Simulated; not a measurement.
# LiMgBr3 (model cell, started as cubic perovskite with Mg in the octahedra): a soft mode frozen in

Which phase does LiMgBr3 (model cell, started as cubic perovskite with Mg in the octahedra) fall into along its unstable mode, and how much energy does it gain?

Main program and level: unnamed code; DFT PBEsol, scalar-relativistic, plane waves, PAW; PAW set soft_1.

The structure was built from a prototype and need not be the compound's stable phase.

### 1. The structure

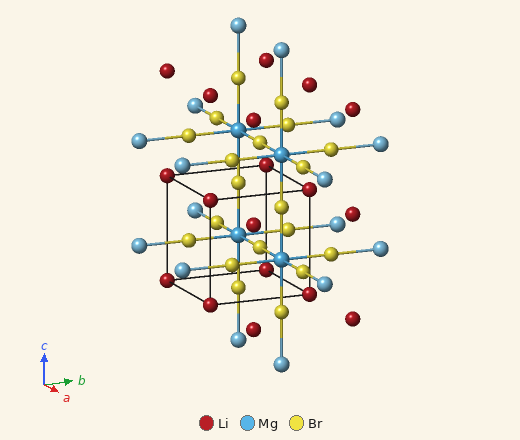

Start, viewed slightly off an axis; lithium red, magnesium blue, bromine yellow. 2×1×2 cells are drawn. Some periodic images of atoms are drawn too.

### 2. Response at finite wavevector

The cell comes from relaxations at this level that are not shown. Stability and thermal properties need the whole zone. Linear response on a 2×2×2 q mesh gives force constants as far as a supercell of that size would, and the tensors from the zone-centre run are typed in so that the long-range dipole term is interpolated apart.

The input, input.yaml:

```yaml
crystal:
  lattice:
    - [5.2123358958, 0.0, 0.0]
    - [0.0, 5.2123358958, 0.0]
    - [0.0, 0.0, 5.2123358958]
  atoms:
    - { symbol: Li, position: [0.0, 0.0, 0.0] }
    - { symbol: Mg, position: [0.5, 0.5, 0.5] }
    - { symbol: Br, position: [0.5, 0.5, 0.0] }
    - { symbol: Br, position: [0.5, 0.0, 0.5] }
    - { symbol: Br, position: [0.0, 0.5, 0.5] }
kpoints:
  mp_grid: { grid: [6, 6, 6] }
hamiltonian:
  xc: pbesol
  pseudopotentials: { kind: paw, paw: { folder: soft_1 }, xc_functional: pbe }
scf:
  occupations: { method: fixed }
output:
  eigenvalues: true
phonons:
  method: dfpt
  qmesh: [2, 2, 2]
  temperatures: { t_max: 1000, t_step: 50 }
  qpath:
    path:
      - [[0.0, 0.0, 0.0], [0.0, 0.5, 0.0], [0.5, 0.5, 0.0], [0.0, 0.0, 0.0], [0.5, 0.5, 0.5], [0.0, 0.5, 0.0]]
      - [[0.5, 0.5, 0.5], [0.5, 0.5, 0.0]]
    npoints: 10
  non_analytic_term:
    high_frequency_dielectric_tensor: [[3.3007, 0.0, 0.0], [0.0, 3.3007, 0.0], [0.0, 0.0, 3.3007]]
    born_effective_charges:
      - { species: Li, tensor: [[1.4392, 0.0, 0.0], [0.0, 1.4392, 0.0], [0.0, 0.0, 1.4392]] }
      - { species: Mg, tensor: [[2.3693, 0.0, 0.0], [0.0, 2.3693, 0.0], [0.0, 0.0, 2.3693]] }
      - { species: Br, tensor: [[-0.8839, 0.0, 0.0], [0.0, -0.8839, 0.0], [0.0, 0.0, -2.0407]] }
      - { species: Br, tensor: [[-0.8839, 0.0, 0.0], [0.0, -2.0407, 0.0], [0.0, 0.0, -0.8839]] }
      - { species: Br, tensor: [[-2.0407, 0.0, 0.0], [0.0, -0.8839, 0.0], [0.0, 0.0, -0.8839]] }
    source: "zone-centre run at this cell"
```

The run is started by

```sh
dft run input.yaml --threads 8 --pin off --max-ram 16384MiB --backend cpu --events-out ev --progress --plain --runs-dir out
```

Numbers of over 12 decimals in the logs are rounded to 6 here.

What it wrote:

```text
Engine: dft, aarch64-unknown-linux-gnu
Pseudopotentials: kind: paw
Pseudopotential: Li, paw, valence charge 3, recommended cutoff 420 eV (normal), soft_1/Li.paw
Pseudopotential: Mg, paw, valence charge 10, recommended cutoff 420 eV (normal), soft_1/Mg.paw
Pseudopotential: Br, paw, valence charge 7, recommended cutoff 420 eV (normal), soft_1/Br.paw
Functional definition: PBEsol
  exchange = pbesol_x
  correlation = pbesol_c
Crystal: 5 atoms, lattice volume = 141.611 Å³
Basis set: ecut = 420 eV, 2777 PW (Γ), exchange–correlation on 72×72×72 points (8 copies of the dense FFT grid, shifted against one another)
Bands: 22, of which v1, the nominal top of the filled ones, is band 17 counted from 1 (16 counted from 0)
Symmetry: 48 space group operations
k-points: 20 of 216
Non-local potential: Li, projectors of the file, l = 0: 3, l = 1: 2, l = 2: 1
Non-local potential: Mg, projectors of the file, l = 0: 3, l = 1: 2, l = 2: 1
Non-local potential: Br, projectors of the file, l = 0: 2, l = 1: 2, l = 2: 2
PAW form: soft (Blöchl's): semilocal exchange-correlation on the pseudo side does not see the compensation charge
PAW frozen core: Mg, regenerated for the run's functional, and the local potential with it (the file was generated under x = pbe(κ = 0.804, μ = 0.219515), c = pbe(β = 0.066725))
PAW frozen core: Br, regenerated for the run's functional, and the local potential with it (the file was generated under x = pbe(κ = 0.804, μ = 0.219515), c = pbe(β = 0.066725))
PAW one-centre angular grid: Li, 110 points (default); XC on 64 Gauss nodes
PAW one-centre angular grid: Mg, 110 points (default); XC on 64 Gauss nodes
PAW one-centre angular grid: Br, 110 points (default); XC on 64 Gauss nodes
Initial density: superposition of atomic densities (chi_scale 0.1, normalization cell, long waves kept (reshape's long-wave potential 0.01 eV rms))
Initial wavefunctions: pseudopotential atomic-orbital guess
Functional: x = pbesol(κ = 0.804, μ = 0.123457), c = pbesol(β = 0.046)
SCF iter   1: F=—  HF=-10331.144700 eV  |F-HF|=—  |Δ(HF+E_count)|=         —  Δρ=3.53e-2  dr2=1.38e0  ethr=3.10e-3  ⟨swp⟩=4.5  Hψ=1973  notcnv=0  defer=49
preconditioner: auto → Resta (q_TF=auto, 2.151 Å⁻¹)  ε∞=3.2  [insulator: Δε(μ)=1.745 eV  Ē_g=10.312 eV  n_scr=26 (ndim 8)  ℏωp=15.3 eV  f_vac=0.000  ε∞_Penn≈3.2]
SCF iter   2: F=—  HF=-10330.762296 eV  |F-HF|=—  |Δ(HF+E_count)|=   3.82e-1  Δρ=1.62e-2  dr2=3.75e-1  ethr=3.10e-3  ⟨swp⟩=2.4  Hψ=963  notcnv=0  defer=40
SCF iter   3: F=—  HF=-10330.696483 eV  |F-HF|=—  |Δ(HF+E_count)|=   6.58e-2  Δρ=2.43e-3  dr2=1.69e-2  ethr=1.10e-3  ⟨swp⟩=2.5  Hψ=790  notcnv=0  defer=47
SCF iter   4: F=—  HF=-10330.700297 eV  |F-HF|=—  |Δ(HF+E_count)|=   3.81e-3  Δρ=6.17e-4  dr2=1.23e-3  ethr=4.96e-5  ⟨swp⟩=2.5  Hψ=791  notcnv=0  defer=56
SCF iter   5: F=—  HF=-10330.700961 eV  |F-HF|=—  |Δ(HF+E_count)|=   6.63e-4  Δρ=1.41e-4  dr2=3.71e-5  ethr=3.61e-6  ⟨swp⟩=2.0  Hψ=619  notcnv=0  defer=56
SCF iter   6: F=—  HF=-10330.700964 eV  |F-HF|=—  |Δ(HF+E_count)|=   3.26e-6  Δρ=2.86e-5  dr2=1.38e-6  ethr=1.09e-7  ⟨swp⟩=2.6  Hψ=740  notcnv=0  defer=38
SCF iter   7: F=—  HF=-10330.700962 eV  |F-HF|=—  |Δ(HF+E_count)|=   2.27e-6  Δρ=6.10e-6  dr2=7.40e-8  ethr=4.07e-9  ⟨swp⟩=2.0  Hψ=735  notcnv=0  defer=25
SCF iter   8: F=—  HF=-10330.700962 eV  |F-HF|=—  |Δ(HF+E_count)|=   1.23e-7  Δρ=1.14e-6  dr2=2.25e-9  ethr=2.18e-10  ⟨swp⟩=2.4  Hψ=668  notcnv=0  defer=25
SCF iter   9: F=—  HF=-10330.700962 eV  |F-HF|=—  |Δ(HF+E_count)|=   4.06e-9  Δρ=2.41e-7  dr2=1.23e-10  ethr=6.61e-12  ⟨swp⟩=2.0  Hψ=707  notcnv=0  defer=25
SCF iter  10: F=-10330.700962 eV  HF=-10330.700962 eV  |F-HF|=7.28e-12  |Δ(HF+E_count)|=  2.00e-10  Δρ=6.06e-8  dr2=5.29e-12  ethr=1.00e-12  ⟨swp⟩=12.4  Hψ=2765  notcnv=0
SCF 1 converged in 10 iterations: F = -10330.700962 eV  dr2 = 5.29e-12
  greatest PAW one-centre occupation: 1.000 electrons in one spin orbital (limit 2), on the Mg atom at site 1 (counted from 0), in its partial waves of l = 0
NSCF: frozen V_eff on 20 k-points
NSCF: frozen V_eff on 64 k-points
DFPT response loops at q = (0, 0, 0) (fractional): preconditioner auto → none (the input reference at scf.mixing.eps_inf says where Resta's filter doesn't serve); β = 0.50; Broyden in place of MSR1
NSCF: frozen V_eff on 128 k-points
DFPT response loops at q = (0, 0, -0.5) (fractional): preconditioner auto → Resta (q_TF=auto, 2.151 Å⁻¹)  ε∞=4.6 (no band partly filled); β = 1.00, the filter's whole step (`scf.mixing.beta` (0.50) is not read by the response loops at its default; to damp them type it under 1.00, their step now; it binds the ground state too); Broyden in place of MSR1
NSCF: frozen V_eff on 128 k-points
DFPT response loops at q = (0, -0.5, -0.5) (fractional): mixed as the last ones told, above
NSCF: frozen V_eff on 128 k-points
DFPT response loops at q = (-0.5, -0.5, -0.5) (fractional): mixed as the last ones told, above
SCF converged after 10 iterations
Free energy (F): -10330.700962 eV
Harris-Foulkes:  -10330.700962 eV  (|F-HF|=7.28e-12)
Internal energy: -10330.700962 eV  (E = F + TS)
E sigma→0 (E₀):  -10330.700962 eV
Fermi energy:    1.967920 eV
--- Per-component energies (eV) ---
  E_band       = -537.013082
  E_kinetic    = 482.866353
  E_local      = -2981.069457  (includes V_loc(G=0)·N_el)
  E_nonlocal   = 331.303442
  E_hartree    = 1039.947882
  E_xc         = -621.077320
  E_vxc        = -374.197205  (∫ρ·V_xc dr)
  E_paw        = -7119.633098  (= ΣΔE_a)
  E_vpaw       = -75.812063  (= ΣTr[D̂ρ^β])
  E_aug_tail   = 0.000104  (compensation charges beyond the density's cutoff)
  E_ewald      = -1463.374543
  E_core_change = 0.335675  (= ΣΔE_core)
  E_smearing   = -0.000000  (= −TS)
  E_closure    = 0.000000  (closes the sum)
  Σ components = -10330.700962   (vs F -10330.700962, Δ=0.00e0)
--- Band table (eV; the first three rows and the last of 20) ---
  k-point 0: bands = [... 13 lower, 1.0803, 1.3781, 1.3781, 1.3781, 4.8368, 4.9424, 8.8370, 8.8370, ... 1 higher]
  k-point 1: bands = [... 13 lower, 0.9964, 1.0148, 1.3204, 1.3204, 5.1802, 5.3989, 8.4507, 8.8617, ... 1 higher]
  k-point 2: bands = [... 13 lower, 0.7002, 0.8906, 1.2907, 1.2907, 5.8879, 6.4824, 7.6796, 8.7094, ... 1 higher]
  k-point 19: bands = [... 13 lower, 0.7915, 1.9679, 1.9679, 1.9679, 5.5787, 7.7993, 7.7993, 7.7993, ... 1 higher]
--- Phonons (Γ-DFPT): 4 representative perturbations + reference (Σ response iterations 12) ---
  ASR residual: 1.990e-4 → 0.000e0 eV/Å²; symmetrization residual: 6.076e-7 eV/Å²
  ASR residual per site (eV/Å²): 1.56e-5 1.99e-4 4.39e-5 4.39e-5 4.39e-5
  Γ frequencies (cm⁻¹): -175.82 -175.82 -175.82 -9.94 -9.94 -9.94 0.00 0.00 0.00 83.42 83.42 83.42 238.14 238.14 238.14
--- Phonons (arbitrary-q DFPT): 4 irreducible q on the 2×2×2 mesh ---
  q = [0.0000, 0.0000, 0.0000] (star 1, of the zone-centre solve; hermiticity 1.82e-7, symmetrization 5.26e-12): -175.82 -175.82 -175.82 -9.94 -9.94 -9.94 0.00 0.00 0.00 83.42 83.42 83.42 238.14 238.14 238.14
  q = [0.0000, 0.0000, -0.5000] (star 3, 9 solved perturbations in 504 linear systems a pass and spin channel, the states on 64 of 216 k-point pairs; hermiticity 1.61e-7, symmetrization 2.75e-8): -167.05 -167.05 -19.41 -19.41 15.59 48.75 48.75 59.11 59.60 84.36 84.36 186.55 237.76 237.76 258.32
  q = [0.0000, -0.5000, -0.5000] (star 3, 9 solved perturbations in 504 linear systems a pass and spin channel, the states on 64 of 216 k-point pairs; hermiticity 3.40e-7, symmetrization 1.13e-7): -155.46 -151.19 -151.19 -66.53 35.11 35.11 66.48 66.48 79.92 91.32 124.79 184.36 237.50 270.57 270.57
  q = [-0.5000, -0.5000, -0.5000] (star 1, 4 solved perturbations in 184 linear systems a pass and spin channel, the states on 64 of 216 k-point pairs; hermiticity 1.23e-6, symmetrization 6.14e-7): -172.71 -172.71 -172.71 -66.57 -66.57 -66.57 89.67 89.67 89.67 123.17 123.17 195.93 271.69 271.69 271.69
  sum rule: each row above includes the acoustic sum rule's correction from the zone centre's row sums; it moved no ω² by more than (1.49 cm⁻¹)²
  mesh force constants: q→R imaginary residual 3.49e-18; ASR residual 1.990e-4 → 0.000e0 eV/Å²; symmetrization residual 7.994e-15 eV/Å²
  interpolated dispersion: 63 rows × 15 modes
  density of states and harmonic sums: on the 12×12×12 q-mesh, interpolated from the force constants of a 2×2×2 supercell (with the dipole–dipole term of supplied tensors)
  largest difference from the sums on the solved wave vectors: F 7.23e-2 eV, S 9.60e-5 and C_V 3.20e-5 eV/K
  zero-point energy: 0.084503 eV/cell   skipped modes (ω ≤ 0): 435, of them read as no rigid motion or as one in doubt: 432 (5.149e0 modes/cell left out, lowest -175.82 cm⁻¹)   left out of the sums: 3.43e-1 of the cell's modes: C_V's classical limit lies that fraction below 3 k_B per atom; for a crystal, a wire or a layer, F and S can be off by more, and a phonons.interpolated_qmesh denser along its periods is the remedy for the sampling
```

Run time: 41 s. Hardware: 8 threads of Arm Neoverse V2, shared host; peak memory 0.9 GiB.

This step gave:

```
gap on the k-mesh                                       : 2.869 eV
volume per atom                                         : 28.32 Å³
sum-rule residual before enforcement                    : 1.99e-4 eV/Å²
lowest frequency on the path                            : -175.8 cm⁻¹
point group                                             : m-3m
highest frequency on the path or at a solved wavevector : 307.6 cm⁻¹
highest optical mode at the zone centre (no LO-TO term) : 238.1 cm⁻¹
lowest optical zone-centre mode                         : -175.8 cm⁻¹
lowest mode on the q mesh (acoustic modes at Γ apart)   : -175.8 cm⁻¹
```

Frequencies (cm⁻¹) solved at each irreducible wavevector; negative means imaginary. Frequencies by wavevector, by row:

```tsv
q in reciprocal lattice units	star	mode 1	mode 2	mode 3	mode 4	mode 13	mode 14	mode 15
0 0 0	1	-175.8	-175.8	-175.8	-9.9	238.1	238.1	238.1
0 0 -0.5	3	-167.1	-167.1	-19.4	-19.4	237.8	237.8	258.3
0 -0.5 -0.5	3	-155.5	-151.2	-151.2	-66.5	237.5	270.6	270.6
-0.5 -0.5 -0.5	1	-172.7	-172.7	-172.7	-66.6	271.7	271.7	271.7
```

Interpolated from a 2×2×2 q mesh, with the LO-TO term (at Γ the limit along the path; where Γ stands inside the path, tables give the limit on arrival). Phonon branches along the path, in cm⁻¹:

```tsv
point	branch 1	branch 2	branch 3	branch 4	branch 12	branch 13	branch 14	branch 15
Γ	-176	-176	-88	-10	96	238	238	308
X	-167	-167	-19	-19	187	238	238	258
M	-156	-151	-151	-66	184	238	271	271
Γ	-176	-176	-88	-10	96	238	238	308
R	-173	-173	-173	-67	196	272	272	272
X	-167	-167	-19	-19	187	238	238	258
jump to R	-173	-173	-173	-67	196	272	272	272
M	-156	-151	-151	-66	184	238	271	271
```

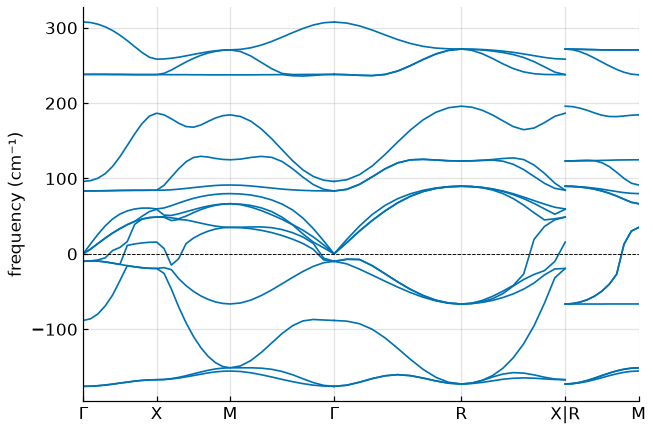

Phonon branches along the path.

Symmetry leaves 4 wavevectors to solve. The lowest mode among them, the acoustic zeros apart, lies at Γ and is imaginary, 175.8i cm⁻¹, so the energy falls along it.

### 3. The mode frozen in, largest atomic shift 0 Å

The mode followed lies at Γ with frequency 175.8i cm⁻¹ and is 3-fold degenerate, the softest among the wavevectors solved. At small amplitude the distorted cell has space group no. 99 by a symmetry search on the positions. The undistorted cell that holds it gives the zero of energy on the same k mesh.

input.yaml, the sections that differ from step 2:

```yaml
scf:
  occupations: { method: gaussian, width: 0.02 }
output:
  forces: true
  stress: true
  eigenvalues: true
# crystal, kpoints, hamiltonian: as in step 2
# phonons: removed
```

What it wrote:

```text
[...]
Crystal: 5 atoms, lattice volume = 141.611 Å³
Basis set: ecut = 420 eV, 2777 PW (Γ), exchange–correlation on 72×72×72 points (8 copies of the dense FFT grid, shifted against one another)
Bands: 22, of which v1, the nominal top of the filled ones, is band 17 counted from 1 (16 counted from 0)
Symmetry: 48 space group operations
[...]
k-points: 20 of 216
[...]
P = ⅓ Tr σ = 0.0038 GPa (0.038 kbar)
--- Band table (eV; the first three rows and the last of 20) ---
  k-point 0: bands = [... 13 lower, 1.0805, 1.3783, 1.3783, 1.3783, 4.8369, 4.9426, 8.8371, 8.8371]
  k-point 1: bands = [... 13 lower, 0.9966, 1.0149, 1.3206, 1.3206, 5.1803, 5.3991, 8.4509, 8.8618]
  k-point 2: bands = [... 13 lower, 0.7003, 0.8907, 1.2909, 1.2909, 5.8881, 6.4826, 7.6798, 8.7094]
  k-point 19: bands = [... 13 lower, 0.7917, 1.9681, 1.9681, 1.9681, 5.5788, 7.7995, 7.7995, 7.7995]
[key lines of the parts left out:]
SCF converged after 7 iterations
Free energy (F): -10330.700962 eV
Fermi energy:    3.402563 eV
```

Wall time 0.59 s (8 threads); peak memory 0.48 GiB.

Numbers from this step:

| Quantity | Value |
| --- | --- |
| pressure | 0.003777 GPa |
| energy from the undistorted cell | 0 meV/atom |

At this level the gap is 2.87 eV on the k-mesh of the self-consistent run, which can miss the band edges.

### 4. The mode frozen in, largest atomic shift 0.6 Å

The atoms are moved along the unstable eigenvector, the largest shift by 0.6 Å, with the cell fixed.

input.yaml, the sections that differ from step 3:

```yaml
crystal:
  lattice:
    - [5.2123358958, 0.0, 0.0]
    - [0.0, 5.2123358958, 0.0]
    - [0.0, 0.0, 5.2123358958]
  atoms:
    - { symbol: Li, position: [0.0, -0.1151115377, 0.0] }
    - { symbol: Mg, position: [0.5, 0.4981430116, 0.5] }
    - { symbol: Br, position: [0.5, 0.5053009412, 0.0] }
    - { symbol: Br, position: [0.5, -3.91048e-05, 0.5] }
    - { symbol: Br, position: [0.0, 0.5053009412, 0.5] }
# kpoints, hamiltonian, scf, output: as in step 3
```

What it wrote:

```text
[...]
Crystal: 5 atoms, lattice volume = 141.611 Å³
Basis set: ecut = 420 eV, 2777 PW (Γ), exchange–correlation on 72×72×72 points (8 copies of the dense FFT grid, shifted against one another)
Bands: 22, of which v1, the nominal top of the filled ones, is band 17 counted from 1 (16 counted from 0)
Symmetry: 8 space group operations
[...]
k-points: 40 of 216 (time reversal used)
[...]
P = ⅓ Tr σ = 0.0748 GPa (0.748 kbar)
--- Band table (eV; the first three rows and the last of 40) ---
  k-point 0: bands = [... 13 lower, 0.9899, 1.3257, 1.3382, 1.3382, 4.7735, 5.1066, 8.2269, 8.5967]
  k-point 1: bands = [... 13 lower, 0.8960, 1.0484, 1.2634, 1.3189, 5.2174, 5.4581, 8.3325, 8.6227]
  k-point 2: bands = [... 13 lower, 0.6260, 0.8430, 1.2177, 1.3138, 6.0164, 6.4564, 7.8762, 8.7272]
  k-point 39: bands = [... 13 lower, 0.7691, 1.8056, 1.9462, 1.9462, 5.7648, 7.6691, 7.6691, 7.7644]
[key lines of the parts left out:]
SCF converged after 8 iterations
Free energy (F): -10330.835656 eV
Fermi energy:    3.359910 eV
```

Elapsed: 1.6 s, on 8 threads; peak memory 0.46 GiB.

Numbers from this step:

* pressure: 0.07475 GPa
* gap on the k-mesh: 2.827 eV
* energy from the undistorted cell: -26.94 meV/atom

The energy, extrapolated to zero smearing, is -26.94 meV/atom against the undistorted cell.

The run ends at a pressure of 0.07 GPa, with forces up to 0.38 eV/Å.

### 5. Energy along the mode, all amplitudes (two of the runs are shown above)

An imaginary frequency means negative curvature, so the energy should fall and then rise again as anharmonic terms take over.

This step gave:

```
depth at the lowest point sampled  : 26.94 meV/atom
largest atomic shift at that point : 0.6 Å
```

Energy from the parent against largest atomic shift:

```tsv
largest atomic shift (Å)	energy from the parent (meV/atom)
0.000	0
0.040	-0.132
0.080	-0.529
0.140	-1.61
0.220	-3.96
0.320	-8.24
0.450	-15.8
0.600	-26.9
```

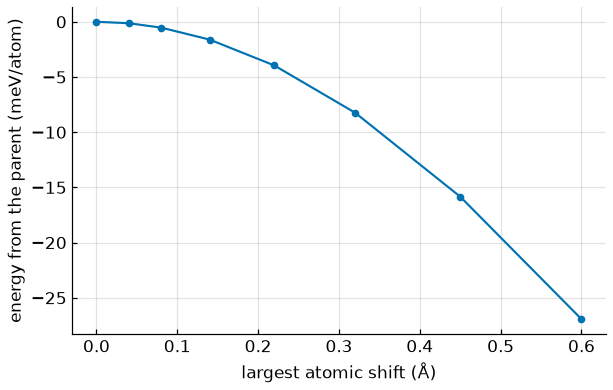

Energy from the parent, plotted against largest atomic shift.

Displacement at unit largest shift by atom:

```tsv
atom	x (Å)	y (Å)	z (Å)	size
Li1	0.00	-1.00	0.00	1.00
Mg2	0.00	-0.02	0.00	0.02
Br3	0.00	0.05	0.00	0.05
Br4	0.00	0.00	0.00	0.00
Br5	0.00	0.05	0.00	0.05
```

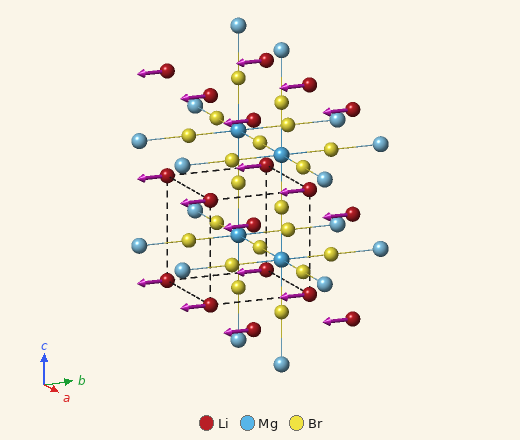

Displacement at unit largest shift as arrows, the longest 1 Å. 2×1×2 cells are drawn. Some periodic images of atoms are drawn too.

The lowest of the steps tried is the last one, at 0.6 Å, 26.9 meV/atom below the parent; the bottom of the well need not coincide with a step.

[end of part 1 of 3]

[Logs are printed without paths, hosts, clocks, repeated set-up lines and the standing remarks that a program may print on its own settings, such as how far it seeks lower states.]

[Hosts, paths, dates, database ids (printed as entryN), source tags and the programs' standing remarks are cut or masked in the printed files.]
